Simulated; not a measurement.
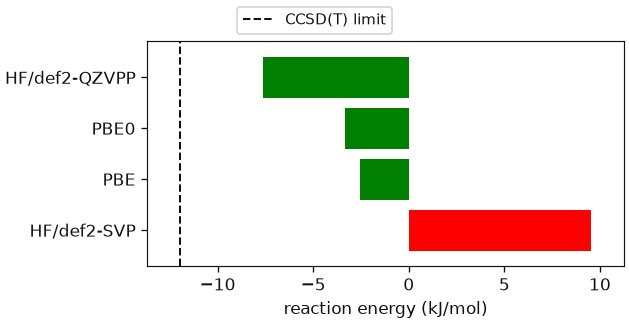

Electronic reaction energy of C₂H₄BF (FB1CC1) + BSiH₄OBr (BO[SiH2]Br) → C₂H₄BBr (BrB1CC1) + BSiH₄OF (BO[SiH2]F) (SMILES in brackets) at several levels (functionals in def2-TZVPP unless a basis is named), isolated molecules at PBE0-D4 triple-zeta geometries, minima by their frequencies, no zero-point or thermal terms. The line is frozen-core CCSD(T) at the basis limit (MP2 extrapolated from triple and quadruple zeta, plus CCSD(T) less MP2 in a smaller set). The distance of HF/def2-SVP to the limit includes basis error.

Q: What do zero-point energy and temperature add?

A: Zero-point change −0.1 kJ/mol; at 298.15 K and 1 bar the CCSD(T) limit plus thermal terms gives an enthalpy of reaction of −12.2 and a free energy of −11.8 kJ/mol (harmonic PBE0-D4 modes, ideal gas).

Q: Give the values.

A:
```csv
level,kJ/mol,less CCSD(T) limit
HF/def2-QZVPP,−7.6,4.4
PBE0,−3.3,8.6
PBE,−2.6,9.4
HF/def2-SVP,9.6,21.5
CCSD(T) limit,−12.0,0.0
```

Note: no scalar relativity up to krypton; outer-core shells are correlated without core-valence functions, which makes the correlated values less sure; one conformer of each flexible molecule.
